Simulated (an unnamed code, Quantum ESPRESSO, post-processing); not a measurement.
# Charging honeycomb GaP, 2 layers, AB stacking, part 3 of 4

How does the Fermi level of honeycomb GaP, 2 layers, AB stacking move as charge is added against a counter-electrode?

Quantum ESPRESSO 7.5; plane-wave DFT, LDA, GBRV ultrasoft pseudopotentials; geometry by the unnamed code with PAW datasets.

So far: Starting point; Geometry from the unnamed code; Ground state: charge -0.0395 e a cell; Self-consistent run: charge -0.0198 e.

## Step 5: Self-consistent run

q2.in

```
&control
  prefix = 'q2'
  outdir = './out'
  pseudo_dir = './pseudo'
  calculation = 'scf'
  tprnfor = .true.
/
&system
  ibrav = 0
  nat = 4
  ntyp = 2
  ecutwfc = 40
  ecutrho = 200
  occupations = 'smearing'
  smearing = 'fd'
  degauss = 0.004
  assume_isolated = 'esm'
  esm_bc = 'bc3'
  tot_charge = 0.0
/
&electrons
  conv_thr = 1e-08
  mixing_beta = 0.4
  electron_maxstep = 120
  mixing_mode = 'local-TF'
  startingpot = 'file'
/
ATOMIC_SPECIES
  P   30.9738  p_lda_v1.5.uspp.F.UPF
  Ga  69.7230  ga_lda_v1.4.uspp.F.UPF
CELL_PARAMETERS angstrom
  3.87786300513485 0.00000000000000 -0.00000000000000
  -1.93893150256742 3.35832787484265 -0.00000000000000
  -0.00000000000000 -0.00000000000000 20.10000000000000
ATOMIC_POSITIONS crystal
  P   0.666666666667 0.333333333333 -0.048696233749
  Ga  0.333333333333 0.666666666667 -0.027239506654
  P   -0.000000000000 -0.000000000000 0.129049167795
  Ga  0.666666666667 0.333333333333 0.148198721311
K_POINTS automatic
  24 24 1 0 0 0
```

Run with:

```console
$ cp -r out/q1.save out/q2.save
$ OMP_NUM_THREADS=1 mpirun -n 4 pw.x -nk 4 -in q2.in > q2.out
```

The program printed:

```text
[banner, memory and clock lines left out]
Program PWSCF v.7.5 starts
[...]
Message from routine setup:
[...]
number of electrons       =        48.00
     number of Kohn-Sham states=           29
     kinetic-energy cutoff     =      40.0000  Ry
     charge density cutoff     =     200.0000  Ry
[...]
number of k points=    61  Fermi-Dirac smearing, width (Ry)=  0.0040
[...]
Dense  grid:    84507 G-vectors     FFT dimensions: (  36,  36, 180)
[...]
The initial density is read from file :
[...]
negative rho (up, down):  4.132E-04 0.000E+00
     Starting wfcs are   32 randomized atomic wfcs
[...]
negative rho (up, down):  3.294E-04 0.000E+00
[...]
estimated scf accuracy    <       0.00802114 Ry
[...]
negative rho (up, down):  2.899E-04 0.000E+00
[...]
estimated scf accuracy    <       0.00546216 Ry
[...]
negative rho (up, down):  2.820E-04 0.000E+00
[...]
estimated scf accuracy    <       0.00096212 Ry
[...]
negative rho (up, down):  2.213E-04 0.000E+00
[...]
estimated scf accuracy    <       0.00056372 Ry
[...]
negative rho (up, down):  1.059E-04 0.000E+00
[...]
estimated scf accuracy    <       0.00032367 Ry
[...]
negative rho (up, down):  9.085E-05 0.000E+00
[...]
estimated scf accuracy    <       0.00008678 Ry
[...]
negative rho (up, down):  1.432E-04 0.000E+00
[...]
estimated scf accuracy    <       0.00002980 Ry
[...]
negative rho (up, down):  1.366E-04 0.000E+00
[...]
estimated scf accuracy    <       0.00002008 Ry
[...]
negative rho (up, down):  2.466E-04 0.000E+00
[...]
estimated scf accuracy    <       0.00000834 Ry
[...]
negative rho (up, down):  2.505E-04 0.000E+00
[...]
estimated scf accuracy    <       0.00000824 Ry
[...]
negative rho (up, down):  3.783E-04 0.000E+00
[...]
estimated scf accuracy    <       0.00000761 Ry
[...]
negative rho (up, down):  3.541E-04 0.000E+00
[...]
estimated scf accuracy    <       0.00000385 Ry
[...]
negative rho (up, down):  3.860E-04 0.000E+00
[...]
estimated scf accuracy    <       0.00000127 Ry
[...]
negative rho (up, down):  3.838E-04 0.000E+00
[...]
estimated scf accuracy    <       0.00000253 Ry
[...]
negative rho (up, down):  3.531E-04 0.000E+00
[...]
estimated scf accuracy    <       0.00000453 Ry
[...]
negative rho (up, down):  3.616E-04 0.000E+00
[...]
estimated scf accuracy    <       0.00000179 Ry
[...]
negative rho (up, down):  4.182E-04 0.000E+00
[...]
estimated scf accuracy    <       0.00000171 Ry
[...]
negative rho (up, down):  4.261E-04 0.000E+00
[...]
estimated scf accuracy    <       0.00000013 Ry
[...]
negative rho (up, down):  4.209E-04 0.000E+00
[...]
estimated scf accuracy    <       0.00000015 Ry
[...]
negative rho (up, down):  4.253E-04 0.000E+00
[...]
estimated scf accuracy    <       0.00000002 Ry
[...]
negative rho (up, down):  4.263E-04 0.000E+00
[...]
the Fermi energy is    -4.3085 ev
!    total energy              =    -861.02914948 Ry
     estimated scf accuracy    <          7.2E-09 Ry
     smearing contrib. (-TS)   =      -0.00000010 Ry
     internal energy E=F+TS    =    -861.02914938 Ry
[...]
one-electron contribution =  -19341.26348903 Ry
     hartree contribution      =    9664.98945542 Ry
     xc contribution           =    -107.13805826 Ry
     ewald contribution        =    8922.38294248 Ry
     convergence has been achieved in  21 iterations
     negative rho (up, down):  4.263E-04 0.000E+00
[...]
Total force =     0.009026     Total SCF correction =     0.000726
[...]
```

Numbers from this step:

```
Fermi energy                                                   : -4.309 eV
vacuum line at the lower end of the cell, over the Fermi level : 5.460 eV
slope of the potential above                                   : 3.56e-5 eV/Å
vacuum line at the upper end of the cell, over the Fermi level : 4.309 eV
```

The run needed 21 iterations to bring the estimated error under 1e-08 Ry.

The electrode's potential over the Fermi level goes from 2.185 to 4.309 eV, the far face's from 4.931 to 5.460 eV. The neutral sheet has a gap, in which the smearing places the Fermi level.

## Step 6: Self-consistent run: charge 0.0198 e

q3.in, as its differences from the input of step 5:

```diff
@@ -1,3 +1,3 @@
 &control
-  prefix = 'q2'
+  prefix = 'q3'
   outdir = './out'
@@ -18,3 +18,3 @@
   esm_bc = 'bc3'
-  tot_charge = 0.0
+  tot_charge = 0.0198
 /
```

Run with:

```console
$ cp -r out/q2.save out/q3.save
$ OMP_NUM_THREADS=1 mpirun -n 4 pw.x -nk 4 -in q3.in > q3.out
```

The program printed:

```text
[banner, memory and clock lines left out]
Program PWSCF v.7.5 starts
[...]
Message from routine setup:
[...]
number of electrons       =        47.98
     number of Kohn-Sham states=           29
     kinetic-energy cutoff     =      40.0000  Ry
     charge density cutoff     =     200.0000  Ry
[...]
number of k points=    61  Fermi-Dirac smearing, width (Ry)=  0.0040
[...]
Dense  grid:    84507 G-vectors     FFT dimensions: (  36,  36, 180)
[...]
The initial density is read from file :
[...]
negative rho (up, down):  4.261E-04 0.000E+00
     Starting wfcs are   32 randomized atomic wfcs
[...]
negative rho (up, down):  3.407E-04 0.000E+00
[...]
estimated scf accuracy    <       0.00706373 Ry
[...]
negative rho (up, down):  2.717E-04 0.000E+00
[...]
estimated scf accuracy    <       0.00484732 Ry
[...]
negative rho (up, down):  2.489E-04 0.000E+00
[...]
estimated scf accuracy    <       0.00082478 Ry
[...]
negative rho (up, down):  1.984E-04 0.000E+00
[...]
estimated scf accuracy    <       0.00044179 Ry
[...]
negative rho (up, down):  1.019E-04 0.000E+00
[...]
estimated scf accuracy    <       0.00024700 Ry
[...]
negative rho (up, down):  9.684E-05 0.000E+00
[...]
estimated scf accuracy    <       0.00005886 Ry
[...]
negative rho (up, down):  1.448E-04 0.000E+00
[...]
estimated scf accuracy    <       0.00002105 Ry
[...]
negative rho (up, down):  1.617E-04 0.000E+00
[...]
estimated scf accuracy    <       0.00001450 Ry
[...]
negative rho (up, down):  2.794E-04 0.000E+00
[...]
estimated scf accuracy    <       0.00000401 Ry
[...]
negative rho (up, down):  2.806E-04 0.000E+00
[...]
estimated scf accuracy    <       0.00000756 Ry
[...]
negative rho (up, down):  4.131E-04 0.000E+00
[...]
estimated scf accuracy    <       0.00000444 Ry
[...]
negative rho (up, down):  3.947E-04 0.000E+00
[...]
estimated scf accuracy    <       0.00000200 Ry
[...]
negative rho (up, down):  3.977E-04 0.000E+00
[...]
estimated scf accuracy    <       0.00000050 Ry
[...]
negative rho (up, down):  3.932E-04 0.000E+00
[...]
estimated scf accuracy    <       0.00000039 Ry
[...]
negative rho (up, down):  3.964E-04 0.000E+00
[...]
estimated scf accuracy    <       0.00000091 Ry
[...]
negative rho (up, down):  4.161E-04 0.000E+00
[...]
estimated scf accuracy    <       0.00000019 Ry
[...]
negative rho (up, down):  4.209E-04 0.000E+00
[...]
estimated scf accuracy    <       0.00000169 Ry
[...]
negative rho (up, down):  4.260E-04 0.000E+00
[...]
estimated scf accuracy    <       0.00000060 Ry
[...]
negative rho (up, down):  4.313E-04 0.000E+00
[...]
estimated scf accuracy    <       0.00000002 Ry
[...]
negative rho (up, down):  4.323E-04 0.000E+00
[...]
estimated scf accuracy    <       0.00000003 Ry
[...]
negative rho (up, down):  4.371E-04 0.000E+00
[...]
the Fermi energy is    -6.4887 ev
!    total energy              =    -861.02097804 Ry
     estimated scf accuracy    <          6.2E-09 Ry
     smearing contrib. (-TS)   =      -0.00032628 Ry
     internal energy E=F+TS    =    -861.02065175 Ry
[...]
one-electron contribution =  -19335.55434512 Ry
     hartree contribution      =    9659.27987436 Ry
     xc contribution           =    -107.12912348 Ry
     ewald contribution        =    8922.38294248 Ry
     convergence has been achieved in  21 iterations
     negative rho (up, down):  4.371E-04 0.000E+00
[...]
Total force =     0.007570     Total SCF correction =     0.000623
[...]
```

Numbers from this step:

```
Fermi energy                                                   : -6.489 eV
vacuum line at the lower end of the cell, over the Fermi level : 5.977 eV
slope of the potential above                                   : 0.2745 eV/Å
vacuum line at the upper end of the cell, over the Fermi level : 6.489 eV
```

The electrode's potential over the Fermi level goes from 4.309 to 6.489 eV, the far face's from 5.460 to 5.977 eV. The neutral sheet has a gap, in which the smearing places the Fermi level.

## Step 7: SCF with pw.x: charge 0.0395 e

q4.in, as its differences from the input of step 6:

```diff
@@ -1,3 +1,3 @@
 &control
-  prefix = 'q3'
+  prefix = 'q4'
   outdir = './out'
@@ -18,3 +18,3 @@
   esm_bc = 'bc3'
-  tot_charge = 0.0198
+  tot_charge = 0.0395
 /
```

Run with:

```console
$ cp -r out/q3.save out/q4.save
$ OMP_NUM_THREADS=1 mpirun -n 4 pw.x -nk 4 -in q4.in > q4.out
```

The program printed:

```text
[banner, memory and clock lines left out]
Program PWSCF v.7.5 starts
[...]
Message from routine setup:
[...]
number of electrons       =        47.96
     number of Kohn-Sham states=           29
     kinetic-energy cutoff     =      40.0000  Ry
     charge density cutoff     =     200.0000  Ry
[...]
number of k points=    61  Fermi-Dirac smearing, width (Ry)=  0.0040
[...]
Dense  grid:    84507 G-vectors     FFT dimensions: (  36,  36, 180)
[...]
The initial density is read from file :
[...]
negative rho (up, down):  4.369E-04 0.000E+00
     Starting wfcs are   32 randomized atomic wfcs
[...]
negative rho (up, down):  3.441E-04 0.000E+00
[...]
estimated scf accuracy    <       0.00740948 Ry
[...]
negative rho (up, down):  2.760E-04 0.000E+00
[...]
estimated scf accuracy    <       0.00512972 Ry
[...]
negative rho (up, down):  2.659E-04 0.000E+00
[...]
estimated scf accuracy    <       0.00081440 Ry
[...]
negative rho (up, down):  2.192E-04 0.000E+00
[...]
estimated scf accuracy    <       0.00045603 Ry
[...]
negative rho (up, down):  1.073E-04 0.000E+00
[...]
estimated scf accuracy    <       0.00024355 Ry
[...]
negative rho (up, down):  9.353E-05 0.000E+00
[...]
estimated scf accuracy    <       0.00004702 Ry
[...]
negative rho (up, down):  1.283E-04 0.000E+00
[...]
estimated scf accuracy    <       0.00001201 Ry
[...]
negative rho (up, down):  1.522E-04 0.000E+00
[...]
estimated scf accuracy    <       0.00000901 Ry
[...]
negative rho (up, down):  2.996E-04 0.000E+00
[...]
estimated scf accuracy    <       0.00000333 Ry
[...]
negative rho (up, down):  3.058E-04 0.000E+00
[...]
estimated scf accuracy    <       0.00001007 Ry
[...]
negative rho (up, down):  4.339E-04 0.000E+00
[...]
estimated scf accuracy    <       0.00000312 Ry
[...]
negative rho (up, down):  4.202E-04 0.000E+00
[...]
estimated scf accuracy    <       0.00000161 Ry
[...]
negative rho (up, down):  4.419E-04 0.000E+00
[...]
estimated scf accuracy    <       0.00000072 Ry
[...]
negative rho (up, down):  4.401E-04 0.000E+00
[...]
estimated scf accuracy    <       0.00000143 Ry
[...]
negative rho (up, down):  4.513E-04 0.000E+00
[...]
estimated scf accuracy    <       0.00000298 Ry
[...]
negative rho (up, down):  4.331E-04 0.000E+00
[...]
estimated scf accuracy    <       0.00000213 Ry
[...]
negative rho (up, down):  3.911E-04 0.000E+00
[...]
estimated scf accuracy    <       0.00000284 Ry
[...]
negative rho (up, down):  4.100E-04 0.000E+00
[...]
estimated scf accuracy    <       0.00000095 Ry
[...]
negative rho (up, down):  4.154E-04 0.000E+00
[...]
estimated scf accuracy    <       0.00000158 Ry
[...]
negative rho (up, down):  4.249E-04 0.000E+00
[...]
estimated scf accuracy    <       0.00000081 Ry
[...]
negative rho (up, down):  4.484E-04 0.000E+00
[...]
estimated scf accuracy    <       0.00000014 Ry
[...]
negative rho (up, down):  4.486E-04 0.000E+00
[...]
estimated scf accuracy    <       0.00000001 Ry
[...]
negative rho (up, down):  4.460E-04 0.000E+00
[...]
the Fermi energy is    -8.1567 ev
!    total energy              =    -861.01037331 Ry
     estimated scf accuracy    <          4.6E-09 Ry
     smearing contrib. (-TS)   =      -0.00054368 Ry
     internal energy E=F+TS    =    -861.00982963 Ry
[...]
one-electron contribution =  -19329.84610431 Ry
     hartree contribution      =    9653.57326124 Ry
     xc contribution           =    -107.11992904 Ry
     ewald contribution        =    8922.38294248 Ry
     convergence has been achieved in  23 iterations
     negative rho (up, down):  4.460E-04 0.000E+00
[...]
Total force =     0.006006     Total SCF correction =     0.000190
[...]
```

Read from the output:

| Property | Result |
| --- | --- |
| Fermi energy | -8.157 eV |
| vacuum line at the lower end of the cell, over the Fermi level | 5.985 eV |
| slope of the potential above | 0.5475 eV/Å |
| vacuum line at the upper end of the cell, over the Fermi level | 8.156 eV |

The electrode's potential over the Fermi level goes from 6.489 to 8.156 eV, the far face's from 5.977 to 5.985 eV.

## Step 8: SCF with pw.x: charge 0.079 e

q5.in, as its differences from the input of step 7:

```diff
@@ -1,3 +1,3 @@
 &control
-  prefix = 'q4'
+  prefix = 'q5'
   outdir = './out'
@@ -18,3 +18,3 @@
   esm_bc = 'bc3'
-  tot_charge = 0.0395
+  tot_charge = 0.079
 /
```

Run with:

```console
$ cp -r out/q4.save out/q5.save
$ OMP_NUM_THREADS=1 mpirun -n 4 pw.x -nk 4 -in q5.in > q5.out
```

The program printed:

```text
[banner, memory and clock lines left out]
Program PWSCF v.7.5 starts
[...]
Message from routine setup:
[...]
number of electrons       =        47.92
     number of Kohn-Sham states=           29
     kinetic-energy cutoff     =      40.0000  Ry
     charge density cutoff     =     200.0000  Ry
[...]
number of k points=    61  Fermi-Dirac smearing, width (Ry)=  0.0040
[...]
Dense  grid:    84507 G-vectors     FFT dimensions: (  36,  36, 180)
[...]
The initial density is read from file :
[...]
negative rho (up, down):  4.457E-04 0.000E+00
     Starting wfcs are   32 randomized atomic wfcs
[...]
negative rho (up, down):  2.960E-04 0.000E+00
[...]
estimated scf accuracy    <       0.03153128 Ry
[...]
negative rho (up, down):  7.303E-04 0.000E+00
[...]
estimated scf accuracy    <       0.02284275 Ry
[...]
negative rho (up, down):  6.088E-04 0.000E+00
[...]
estimated scf accuracy    <       0.00306202 Ry
[...]
negative rho (up, down):  4.337E-04 0.000E+00
[...]
estimated scf accuracy    <       0.00129596 Ry
[...]
negative rho (up, down):  6.234E-05 0.000E+00
[...]
estimated scf accuracy    <       0.00066808 Ry
[...]
negative rho (up, down):  2.251E-05 0.000E+00
[...]
estimated scf accuracy    <       0.00037801 Ry
[...]
negative rho (up, down):  2.680E-05 0.000E+00
[...]
estimated scf accuracy    <       0.00013743 Ry
[...]
negative rho (up, down):  5.226E-05 0.000E+00
[...]
estimated scf accuracy    <       0.00009988 Ry
[...]
negative rho (up, down):  1.856E-04 0.000E+00
[...]
estimated scf accuracy    <       0.00004605 Ry
[...]
negative rho (up, down):  1.905E-04 0.000E+00
[...]
estimated scf accuracy    <       0.00001616 Ry
[...]
negative rho (up, down):  2.566E-04 0.000E+00
[...]
estimated scf accuracy    <       0.00000259 Ry
[...]
negative rho (up, down):  2.765E-04 0.000E+00
[...]
estimated scf accuracy    <       0.00000268 Ry
[...]
negative rho (up, down):  4.082E-04 0.000E+00
[...]
estimated scf accuracy    <       0.00000071 Ry
[...]
negative rho (up, down):  4.183E-04 0.000E+00
[...]
estimated scf accuracy    <       0.00000304 Ry
[...]
negative rho (up, down):  4.448E-04 0.000E+00
[...]
estimated scf accuracy    <       0.00000009 Ry
[...]
negative rho (up, down):  4.488E-04 0.000E+00
[...]
estimated scf accuracy    <       0.00000006 Ry
[...]
negative rho (up, down):  4.607E-04 0.000E+00
[...]
the Fermi energy is   -11.4697 ev
!    total energy              =    -860.98188125 Ry
     estimated scf accuracy    <          5.2E-09 Ry
     smearing contrib. (-TS)   =      -0.00087557 Ry
     internal energy E=F+TS    =    -860.98100568 Ry
[...]
one-electron contribution =  -19318.33457028 Ry
     hartree contribution      =    9642.07099320 Ry
     xc contribution           =    -107.10037108 Ry
     ewald contribution        =    8922.38294248 Ry
     convergence has been achieved in  17 iterations
     negative rho (up, down):  4.607E-04 0.000E+00
[...]
Total force =     0.004695     Total SCF correction =     0.000544
[...]
```

Read from the output:

- Fermi energy: -11.47 eV
- vacuum line at the lower end of the cell, over the Fermi level: 5.968 eV
- slope of the potential above: 1.095 eV/Å
- vacuum line at the upper end of the cell, over the Fermi level: 11.47 eV

The electrode's potential over the Fermi level goes from 8.156 to 11.469 eV, the far face's from 5.985 to 5.968 eV.

Gauss's law asks for a slope of 180.95 q/A = 1.098 eV/Å in the gap; the run gives 1.095.

Each curve counts from the Fermi level of its own run.

The runs together. Table of potential energy by z:

| z (Å) | potential at -0.0198 e (eV) | potential at 0 e (eV) | potential at 0.0198 e (eV) | potential at 0.0395 e (eV) | potential at 0.079 e (eV) |
| --- | --- | --- | --- | --- | --- |
| -10 | 4.93 | 5.46 | 5.98 | 5.99 | 5.97 |
| -8 | 4.93 | 5.46 | 5.98 | 5.99 | 5.97 |
| -6 | 4.93 | 5.46 | 5.98 | 5.99 | 5.97 |
| -4 | 4.92 | 5.45 | 5.97 | 5.98 | 5.96 |
| -2 | 2.50 | 3.03 | 3.54 | 3.55 | 3.53 |
| 0 | -3.59 | -3.06 | -2.54 | -2.53 | -2.54 |
| 2 | -3.39 | -2.84 | -2.24 | -2.17 | -2.07 |
| 4 | 1.39 | 1.98 | 2.62 | 2.74 | 2.93 |
| 6 | 3.28 | 4.30 | 5.37 | 5.93 | 7.02 |
| 8 | 2.75 | 4.31 | 5.92 | 7.03 | 9.22 |

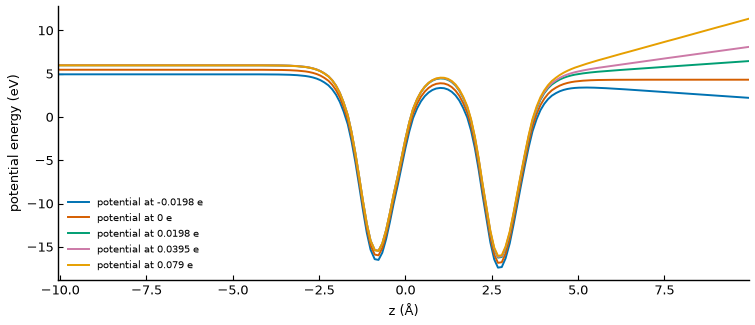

Potential energy against z.

## Step 9: Potential against charge, and the capacitance

Electrode's potential less the Fermi level against charge of the slab:

| charge of the slab (1e13 e/cm²) | electrode's potential less the Fermi level (eV) |
| --- | --- |
| -1.52 | 2.18 |
| 0.00 | 4.31 |
| 1.52 | 6.49 |
| 3.03 | 8.16 |
| 6.07 | 11.5 |

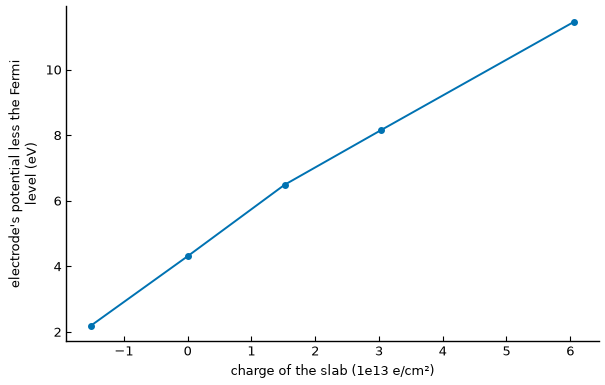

Electrode's potential less the Fermi level against charge of the slab.

Slopes between neighbouring charges; a slope that includes zero charge spans the gap. Differential capacitance against charge of the slab:

| charge of the slab (1e13 e/cm²) | differential capacitance (μF/cm²) |
| --- | --- |
| -0.76 | 1.15 |
| 0.76 | 1.12 |
| 2.28 | 1.45 |
| 4.55 | 1.47 |

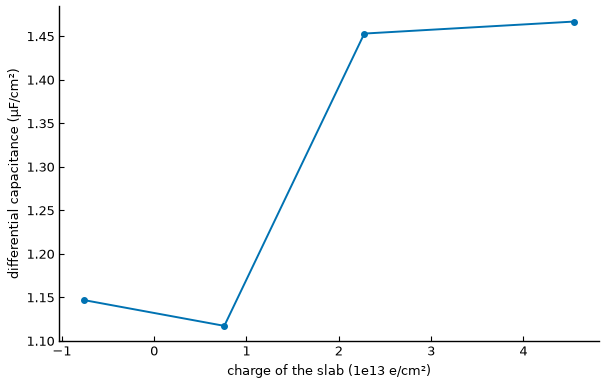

Differential capacitance against charge of the slab.

(Continued in part 4 of 4.)

[Logs are printed without paths, hosts, clocks, repeated set-up lines and the standing remarks that a program may print on its own settings, such as how far it seeks lower states.]

[Hosts, paths, dates, database ids (printed as entryN), source tags and the programs' standing remarks are cut or masked in the printed files.]

[Maps of the electrostatic potential energy from the unnamed code leave out the sawtooth potential of an applied field or a dipole correction, so their vacuum need not be flat; planar profiles and work functions include it.]
